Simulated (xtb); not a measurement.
## Run report: CH6PSi (charge −1), energy and gradient calculation

CH6PSi, charge −1, SMILES [SiH3]C[PH-], computed with GFN1-xTB (xtb 6.7.1).

The geometry comes from this level: GFN2-xTB.

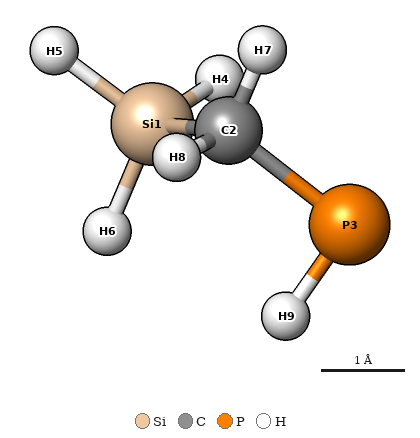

Figure 1. The structure (ball-and-stick view, seen at a tilt; atoms are numbered from 1 in the order of the input). Bond lengths as drawn: C–H 1.09 Å, C–P 1.87 Å, C–Si 1.88 Å, H–P 1.37 Å and H–Si 1.46 to 1.49 Å.

Input file (start.xyz):
```
9

Si    -0.85354     0.24274    -0.61586
C      0.89827    -0.13797    -0.04935
P      0.82887    -1.13687     1.52970
H     -1.62484    -0.96379    -0.92312
H     -0.84913     1.05244    -1.86770
H     -1.59793     1.06412     0.34938
H      1.41768    -0.76472    -0.77863
H      1.50247     0.76076     0.10068
H      0.27815    -0.11671     2.25491
```

Run as:
```bash
xtb start.xyz --grad --chrg -1 --gfn1 --parallel 1 > run.log
```

Output:
```
* xtb version 6.7.1
   ID    Z sym.   atoms
    1   14 Si     1
    2    6 C      2
    3   15 P      3
    4    1 H      4-9

           -------------------------------------------------
          |                Calculation Setup                |
           -------------------------------------------------

          program call               : xtb start.xyz --grad --chrg -1 --gfn1 --parallel 1
          coordinate file            : start.xyz
          omp threads                :                     1

########################################################################
[WARNING] Please study the warnings concerning your input carefully
-1- prog_main_parseArguments: The use of '--gfn1' is discouraged, please use '--gfn 1' next time
########################################################################

           -------------------------------------------------
          |                 G F N 1 - x T B                 |
           -------------------------------------------------

      * Hamiltonian:
        H0-scaling (s, p, d)           1.850000    2.250000    2.000000
        zeta-weighting                 0.000000
      * Dispersion:
        s8                             2.400000
        a1                             0.630000
        a2                             5.000000
        s9                             0.000000
      * Repulsion:
        kExp                           1.500000
        rExp                           1.000000
      * Coulomb:
        alpha                          2.000000
        third order                    atomic
        anisotropic                    false
      * Halogen bond correction:
        rad-scale                      1.300000
        damping                        0.440000

          ...................................................
          :                      SETUP                      :
          :.................................................:
          :  # basis functions                  36          :
          :  # atomic orbitals                  34          :
          :  # shells                           20          :
          :  # electrons                        20          :
          :  # halogen bonds                     0          :
          :  max. iterations                   250          :
          :  Hamiltonian                  GFN1-xTB          :
          :  restarted?                      false          :
          :  GBSA solvation                  false          :
          :  PC potential                    false          :
          :  electronic temp.          300.0000000     K    :
          :  accuracy                    1.0000000          :
          :  -> integral cutoff          0.2500000E+02      :
          :  -> integral neglect         0.1000000E-07      :
          :  -> SCF convergence          0.1000000E-05 Eh   :
          :  -> wf. convergence          0.2000000E-04 e    :
          :  Broyden damping             0.4000000          :
          :  net charge                         -1          :
          :  unpaired electrons                  0          :
          ...................................................

 iter      E             dE          RMSdq      gap      omega  full diag
   1    -10.0304814 -0.100305E+02  0.632E+00    1.78       0.0  T
   2    -10.0492329 -0.187514E-01  0.384E+00    2.43       1.0  T
   3    -10.0162041  0.330288E-01  0.179E+00    1.25       1.0  T
   4    -10.0528829 -0.366789E-01  0.374E-01    2.22       1.0  T
   5    -10.0541953 -0.131240E-02  0.429E-02    2.05       1.0  T
   6    -10.0542025 -0.718027E-05  0.155E-02    2.04       2.1  T
   7    -10.0542025 -0.114179E-07  0.718E-03    2.04       4.6  T
   8    -10.0542028 -0.269535E-06  0.221E-03    2.04      15.1  T
   9    -10.0542028 -0.190334E-07  0.399E-04    2.04      83.5  T
  10    -10.0542028 -0.107321E-08  0.327E-05    2.04    1019.9  T
  11    -10.0542028 -0.379430E-11  0.295E-05    2.04    1130.8  T

   *** convergence criteria satisfied after 11 iterations ***

         #    Occupation            Energy/Eh            Energy/eV
      -------------------------------------------------------------
         1        2.0000           -0.4445713             -12.0974
       ...           ...                  ...                  ...
         4        2.0000           -0.3144382              -8.5563
         5        2.0000           -0.2890061              -7.8643
         6        2.0000           -0.2842053              -7.7336
         7        2.0000           -0.2566843              -6.9847
         8        2.0000           -0.2251159              -6.1257
         9        2.0000           -0.1729366              -4.7058
        10        2.0000           -0.0658755              -1.7926 (HOMO)
        11                          0.0091395               0.2487 (LUMO)
        12                          0.0288241               0.7843
        13                          0.0377306               1.0267
        14                          0.0761692               2.0727
        15                          0.1139699               3.1013
       ...                                ...                  ...
        34                          1.6098239              43.8055
      -------------------------------------------------------------
                  HL-Gap            0.0750150 Eh            2.0413 eV
             Fermi-level           -0.0283680 Eh           -0.7719 eV

 SCC (total)                   0 d,  0 h,  0 min,  0.013 sec
 SCC setup                      ...        0 min,  0.000 sec (  0.882%)
 Dispersion                     ...        0 min,  0.000 sec (  0.360%)
 classical contributions        ...        0 min,  0.000 sec (  0.152%)
 integral evaluation            ...        0 min,  0.004 sec ( 31.369%)
 iterations                     ...        0 min,  0.004 sec ( 29.874%)
 molecular gradient             ...        0 min,  0.005 sec ( 35.978%)
 printout                       ...        0 min,  0.000 sec (  1.294%)

         :::::::::::::::::::::::::::::::::::::::::::::::::::::
         ::                     SUMMARY                     ::
         :::::::::::::::::::::::::::::::::::::::::::::::::::::
         :: total energy              -9.968263853879 Eh    ::
         :: gradient norm              0.058748638827 Eh/a0 ::
         :: HOMO-LUMO gap              2.041262292878 eV    ::
         ::.................................................::
         :: SCC energy               -10.054202828388 Eh    ::
         :: -> electrostatic           0.106624156201 Eh    ::
         :: repulsion energy           0.088924403415 Eh    ::
         :: dispersion energy         -0.002985428906 Eh    ::
         :: halogen bond corr.         0.000000000000 Eh    ::
         :: add. restraining           0.000000000000 Eh    ::
         :: total charge              -1.000000000000 e     ::
         :::::::::::::::::::::::::::::::::::::::::::::::::::::

           -------------------------------------------------
          |                Property Printout                |
           -------------------------------------------------

    * Orbital Energies and Occupations

         #    Occupation            Energy/Eh            Energy/eV
      -------------------------------------------------------------
         1        2.0000           -0.4445713             -12.0974
         2        2.0000           -0.4225771             -11.4989
         3        2.0000           -0.3803201             -10.3490
         4        2.0000           -0.3144382              -8.5563
         5        2.0000           -0.2890061              -7.8643
         6        2.0000           -0.2842053              -7.7336
         7        2.0000           -0.2566843              -6.9847
         8        2.0000           -0.2251159              -6.1257
         9        2.0000           -0.1729366              -4.7058
        10        2.0000           -0.0658755              -1.7926 (HOMO)
        11                          0.0091395               0.2487 (LUMO)
        12                          0.0288241               0.7843
        13                          0.0377306               1.0267
        14                          0.0761692               2.0727
        15                          0.1139699               3.1013
        16                          0.1190747               3.2402
        17                          0.1204246               3.2769
        18                          0.1209032               3.2899
        19                          0.1371548               3.7322
        20                          0.1617786               4.4022
        21                          0.1694507               4.6110
       ...                                ...                  ...
        34                          1.6098239              43.8055
      -------------------------------------------------------------
                  HL-Gap            0.0750150 Eh            2.0413 eV
             Fermi-level           -0.0283680 Eh           -0.7719 eV

  Mulliken/CM5 charges         n(s)   n(p)   n(d)
     1Si   -0.10736 -0.40189   1.238  2.244  0.626
     2C    -0.13727 -0.17208   1.013  3.124  0.000
     3P    -0.31230 -0.44463   1.787  3.526 -0.000
     4H    -0.09394 -0.00909   1.094  0.000  0.000
     5H    -0.12201 -0.04287   1.122  0.000  0.000
     6H    -0.09083 -0.00709   1.091  0.000  0.000
     7H    -0.01637  0.04451   1.016  0.000  0.000
     8H    -0.02444  0.03506   1.024  0.000  0.000
     9H    -0.09549 -0.00190   1.095  0.000  0.000

Wiberg/Mayer (AO) data.
largest (>0.10) Wiberg bond orders for each atom

 ---------------------------------------------------------------------------
     #   Z sym  total        # sym  WBO       # sym  WBO       # sym  WBO
 ---------------------------------------------------------------------------
     1  14 Si   4.635 --     2 C    1.179     4 H    0.953     6 H    0.951
                             5 H    0.938     3 P    0.474
     2   6 C    3.958 --     1 Si   1.179     8 H    0.945     7 H    0.938
                             3 P    0.852
     3  15 P    2.385 --     9 H    0.984     2 C    0.852     1 Si   0.474
     4   1 H    0.993 --     1 Si   0.953
     5   1 H    0.986 --     1 Si   0.938
     6   1 H    0.992 --     1 Si   0.951
     7   1 H    1.031 --     2 C    0.938
     8   1 H    1.048 --     2 C    0.945
     9   1 H    1.016 --     3 P    0.984
 ---------------------------------------------------------------------------

Topologies differ in total number of bonds
Writing topology from bond orders to xtbtopo.mol

 dipole moment from electron density (au)
     X       Y       Z
  -0.3028   1.2494  -1.2615  total (Debye):    4.578

           -------------------------------------------------
          | TOTAL ENERGY               -9.968263853879 Eh   |
          | GRADIENT NORM               0.058748638827 Eh/α |
          | HOMO-LUMO GAP               2.041262292878 eV   |
           -------------------------------------------------

------------------------------------------------------------------------
------------------------------------------------------------------------
 total:
 *  cpu-time:     0 d,  0 h,  0 min,  0.019 sec
 * ratio c/w:     0.936 speedup
 SCF:
 *  cpu-time:     0 d,  0 h,  0 min,  0.012 sec
 * ratio c/w:     0.898 speedup
```

Standard error:
```
normal termination of xtb
```

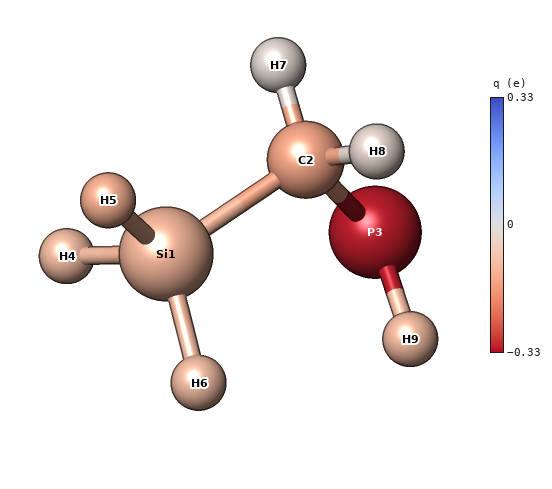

Figure 2. Mulliken charges, as the colour of each atom (ball-and-stick view, seen at a tilt; atoms are numbered from 1 in the order of the input). By element: Si −0.11, C −0.14, P −0.31 and H −0.12 to −0.02 e.

Key numbers:

- outcome: converged
- electrons treated: 20
- total energy: −9.968264 hartree
- dispersion energy: −0.002985 hartree
- basis functions: 36
- largest force: 1.685 eV/Å
- HOMO: −1.79 eV
- LUMO: 0.25 eV
- hardware: 1 thread of Intel Xeon (Emerald Rapids), 360 GiB of memory available, shared host
- peak memory: 0.068 GiB
